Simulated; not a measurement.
# States layer by layer in four layers of 2H-VS₂

The density of states of four layers of 2H-VS₂, projected onto the atoms of each layer (PBE-D3(BJ), 18 × 18 k-points in the plane). Symbols along the top name the layers, the dashed line is the Fermi level. The brightest or darkest 1 % of values share one colour.

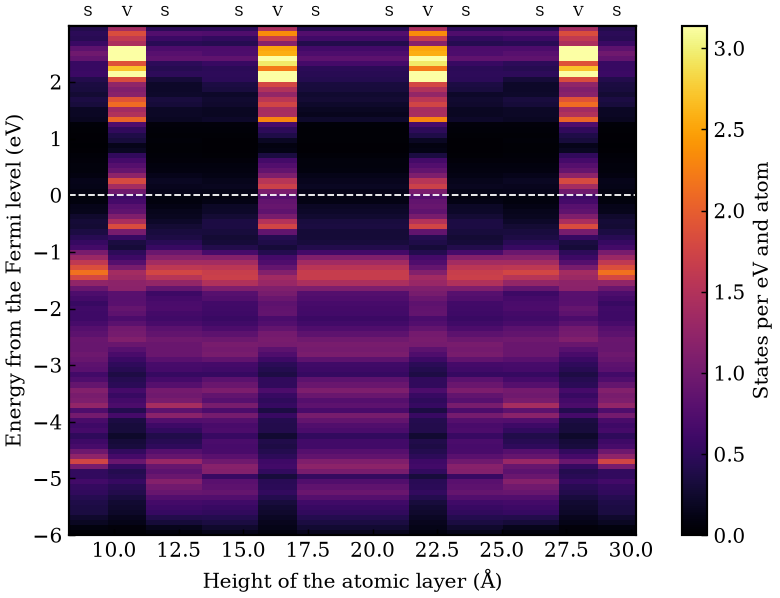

Within 1 eV of the Fermi level the V layers at 10.5, 16.3, 22.1 and 28.0 Å have the most states, 0.84 per eV and atom, and eight of the S layers the fewest, 0.18. Only some of the empty bands were computed, so the map stops below the last of them and may lack states near its top. The sheet is a model: the run doesn't tell whether it can be made.

Run time: 2.6 min on 4 threads of Arm Neoverse V1, shared host (SCF, bands and DOS, PBE-D3(BJ), spin-polarised, VS2, 12 atoms, k-mesh 18×18×1, cutoff 420 eV).
